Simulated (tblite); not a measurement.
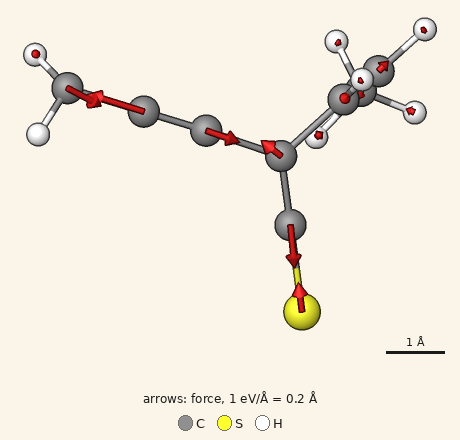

Starting geometry of C₈H₇S (multiplicity 2) with the computed forces as red arrows. The picture is a ball-and-stick view, seen at a tilt.

The calculation used tblite, GFN2-xTB geometry optimisation, gas phase. 

**What follows when this structure is relaxed?**

It isn't relaxed: the largest force vector, on a C atom, is 5.54 eV/Å. The final displacements have little in common with the starting forces (cosine between the two patterns 0.07). After 147 geometry steps the energy has fallen by 109.5 kJ/mol. The atom that moves furthest after the best rigid fit is an H atom (1.93 Å). Largest moves by element: H 1.93 Å, S 0.98 Å, C 0.91 Å. Near-neighbour distances that change, for instance: C–C 1.480 → 1.333 Å, C–C 1.457 → 1.386 Å, C–S 1.624 → 1.556 Å, C–C 1.287 → 1.339 Å. Bond angles that change, for instance: C–C–H 112.1° → 121.0°, C–C–S 179.4° → 170.8°, C–C–H 112.6° → 120.8°. Among other motions, groups turn about C–C by about 60°, C–C by about 40°. Cost: 1.2 s on 1 thread of Arm Neoverse V1, with other jobs on the host.
